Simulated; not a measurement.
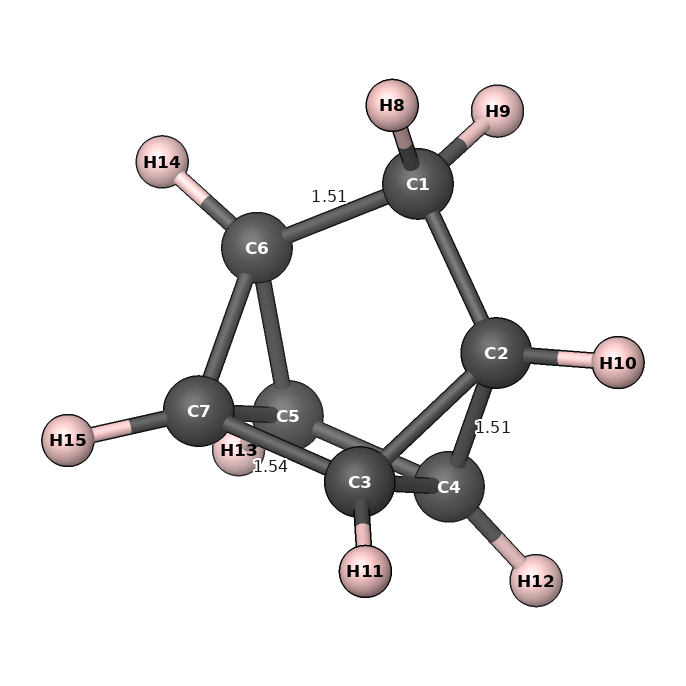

The numbers beside the sticks are distances in Å. Sticks don't show bond order. Computed geometry: PBE0-D4/def2-TZVP optimisation.

Question: Which of the marked bonds are single, double, triple or aromatic?

Answer: C1–C6 single; C2–C4 single; C3–C7 single.

Question: Write the SMILES.

Answer: C1[C@H]2[C@@H]3[C@H]2[C@@H]2[C@H]1[C@H]32

Cost: the PBE0-D4/def2-TZVP relaxation behind this (15 atoms in its input) took 14 s of wall time on one NVIDIA H100 GPU, with 2 threads of AMD EPYC 7R13. The host and GPU were shared, and the program was a development build.
